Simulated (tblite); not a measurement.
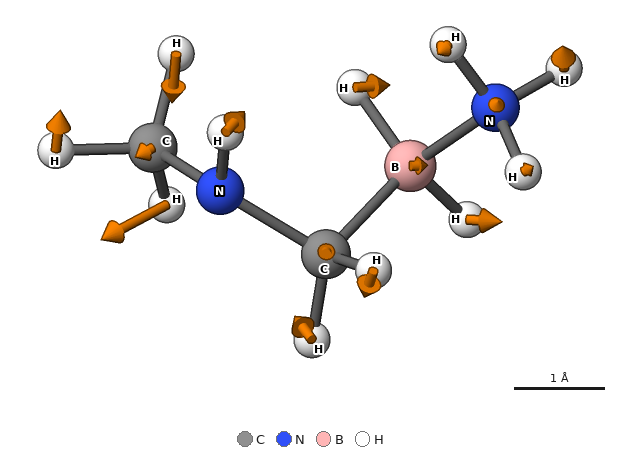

This is a relaxation of C$_{2}$H$_{11}$BN$_{2}$. The starting structure is drawn; orange arrows show the displacements, at their true length. The two geometries are superimposed by the best rigid fit.

The picture is a ball-and-stick view, seen at a tilt.

Level of theory: tblite 0.8.0, GFN2-xTB geometry optimisation, gas phase. 

**Atoms of which element are displaced furthest, and by how much?**

Hydrogen: up to 1.03 Å, against 0.26 Å for carbon.

**Describe the change and its energy.**

The atom that moves furthest after the best rigid fit is an H atom (1.03 Å). Largest moves by element: H 1.03 Å, C 0.26 Å, B 0.22 Å, N 0.19 Å. Among the contacts that change: B–N 1.545 → 1.661 Å, C–N 1.418 → 1.476 Å, B–C 1.587 → 1.629 Å, H–N 1.049 → 1.015 Å. Among the angles between lasting bonds that change: N–C–B 107.2° → 117.3°, N–C–H 114.9° → 106.0°, C–N–H 115.1° → 108.2°. Among other motions, groups turn about C–N by about 30°, B–C by about 25°. The energy falls by 0.836 eV in 84 geometry steps. The run took 0.54 s on 1 thread of Arm Neoverse N1, with other jobs on the host.
